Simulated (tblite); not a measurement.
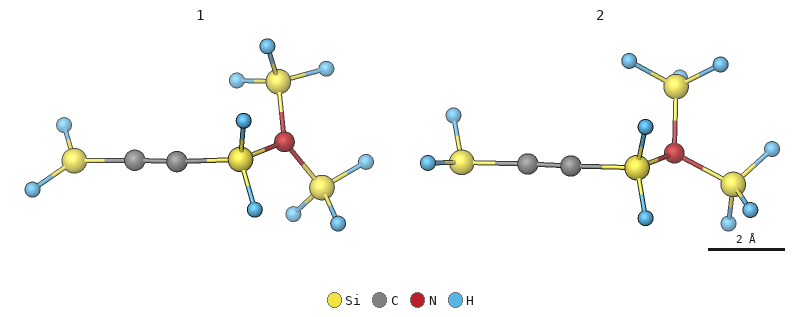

Two geometries of C2H10NSi4 (multiplicity 2), drawn at one scale. One is the start of a relaxation, the other its converged end. A ball-and-stick model, seen at a tilt.

Method: tblite 0.8.0, GFN2-xTB geometry optimisation, gas phase. 

Question: Which geometry has the lower energy?

Answer: Structure 1 is the relaxed one. Over 199 geometry steps the energy falls by 50.3 kJ/mol. The largest move after the best rigid fit is that of an H atom, 1.31 Å. Largest moves by element: H 1.31 Å, N 0.68 Å, Si 0.43 Å, C 0.27 Å. Some distances before and after: C–Si 1.842 → 1.795 Å, N–Si 1.774 → 1.739 Å, H–Si 1.483 → 1.449 Å, C–C 1.198 → 1.226 Å. Among the angles between lasting bonds that change: C–Si–H 108.7° → 120.1°, H–Si–H 109.8° → 118.9°, N–Si–H 116.5° → 107.6°. The run took 1.6 s on 1 thread of Arm Neoverse V2, on a shared host.
